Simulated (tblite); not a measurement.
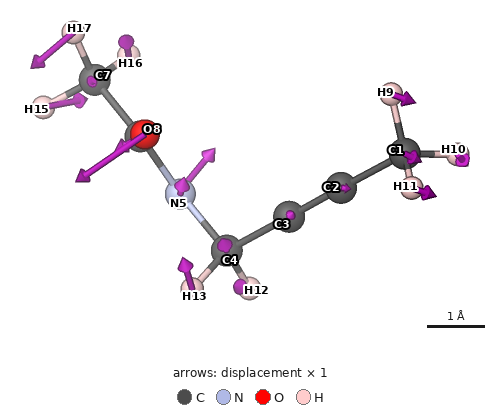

A relaxation of C₆H₉NO. The starting structure is drawn; purple arrows show the displacements, at their true length. The two geometries are superimposed by the best rigid fit.

The picture is a ball-and-stick view, seen at a tilt.

All numbers below come from GFN2-xTB geometry optimisation, gas phase in tblite 0.8.0. 

Describe the change and its energy.

The largest move after the best rigid fit is that of the O atom, 1.61 Å. By element the largest moves are O 1.61 Å, H 1.26 Å, C 0.57 Å, N 0.42 Å. Near-neighbour distances that change, for instance: C–N 1.441 → 1.353 Å, C–O 1.277 → 1.212 Å, H–N 1.062 → 1.008 Å, C–H 1.124 → 1.088 Å. Bond angles that change, for instance: N–C–H 112.0° → 106.4°, C–C–H 113.7° → 109.2°, N–C–C 117.3° → 113.4°. Groups turn about C–N by about 65°. After 176 geometry steps the energy has fallen by 0.651 eV. The run took 1.7 s on 1 thread of Intel(R) Xeon(R) Platinum 8259CL CPU @ 2.50GHz, with other jobs on the host.
